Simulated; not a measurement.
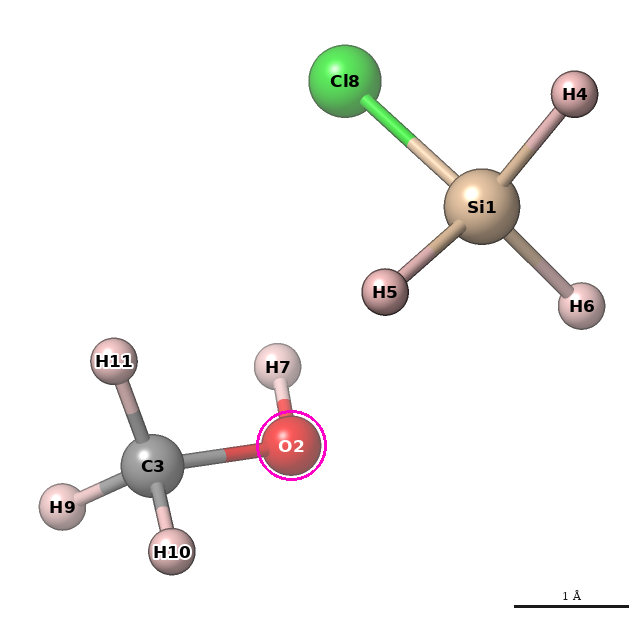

Orthographic view. Atoms fade into the background with distance from the viewer. The computed structure is the end point of a PBE0-D4/def2-TZVP optimisation.

> Name the neighbours of the circled atom.

The circled atom is O2; it is bonded to C3, H7.

> Which two atoms are farthest apart in space?

H4 and H9, 6.20 Å.

> Of Si1 and Cl8, which is nearer the viewer?

Si1; the bond to Cl8 points away from the viewer, so it looks shorter than its 2.07 Å.

> Which atom is farthest from the viewer?

H7, 1.5 Å behind the mean position.

Run time: the PBE0-D4/def2-TZVP run behind this (11 atoms in its input) needed 36 s on 4 threads (processor not recorded). The program was a development build.
